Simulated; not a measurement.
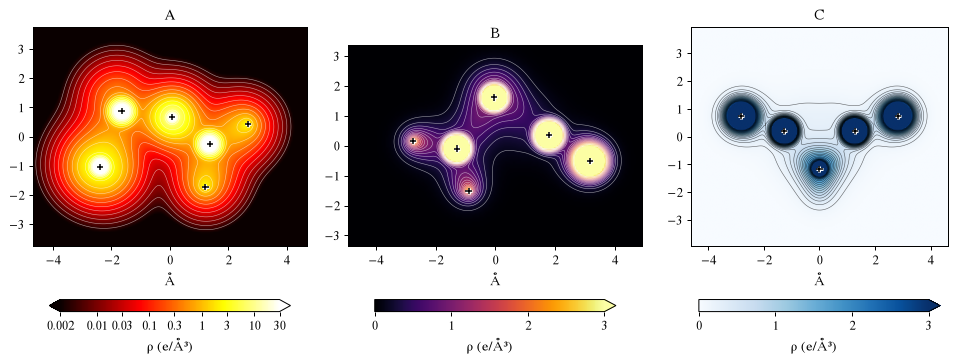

The electron density of 3 systems, each on a plane through atoms (crosses mark nuclei in the plane).

These are results of an electronic-structure code, isolated molecule in a Gaussian basis; Kohn-Sham density functional theory, functional PBE0, not measurements.

System 1: ClH4OSi2 (charge +1), the plane of atoms O2, Si3 and H6. Geometry: B3LYP-D3(BJ)/def2-SVP.

```xyz
8

Cl   -1.5636    1.9976   -0.7044
O    -0.5576    0.4561    1.6697
Si   -1.7408    0.1695    2.6712
Si    0.0640    1.1398    0.1827
H    -1.4077   -0.5827    3.8905
H    -3.0987    0.6507    2.3606
H     1.0528    2.1319    0.6352
H     0.5666   -0.0271   -0.5608
```

System 2: CHAl2F2 (SMILES [F][Al]1[CH][Al]1[F]) (doublet), the plane of atoms Al2, C1 and Al3. Geometry: r2SCAN-D4/def2-SVP.

```xyz
6

C    -1.5266   -0.5177    1.6619
Al   -2.2214   -2.0908    0.9594
Al   -1.2267   -0.0192   -0.1023
F    -2.8287   -3.6291    1.1184
F    -0.6046    1.0026   -1.2552
H    -1.8205    0.0753    2.5437
```

System 3: AlFH2PSi (SMILES [F][Al+][P]=[SiH2]) (charge +1), the molecular plane. Geometry: B3LYP-D3(BJ)/def2-SVP.

```yaml
atoms:
  - { symbol: Al, position_ang: [-3.1566, -0.5085, 1.8359] }
  - { symbol: F, position_ang: [-3.3022, -1.6173, 3.0227] }
  - { symbol: P, position_ang: [-3.0251, 1.0471, 0.2545] }
  - { symbol: Si, position_ang: [-1.4071, 0.0491, -0.6910] }
  - { symbol: H, position_ang: [-0.8563, 0.6841, -1.9081] }
  - { symbol: H, position_ang: [-0.7496, -1.2181, -0.2832] }
```

**Which map belongs to which system?**

Panel A is system 1, ClH4OSi2: the plane holds Cl, O, Si and H. Si–O (1.58 Å): ρ at the midpoint is about 1.3 e/Å³. Panel B is system 3, AlFH2PSi: the plane holds Al, F, P, Si and H. Al–F (1.63 Å): ρ at the midpoint is about 0.97 e/Å³. Panel C is system 2, CHAl2F2: the plane holds C, Al and F. Al–F (1.66 Å): the density is about 0.87 e/Å³ at the midpoint.

Time and hardware: 3 timed runs behind this (inputs of 6 to 8 atoms) needed 20 to 60 s of wall time each, on one thread of AMD EPYC (Zen 3). Launch command: `dft run input.yaml --threads 1 --pin off --max-ram 2610MiB --events-out events.jsonl --progress --plain --runs-dir runs`. The hosts were shared with other jobs. The program was a development build.
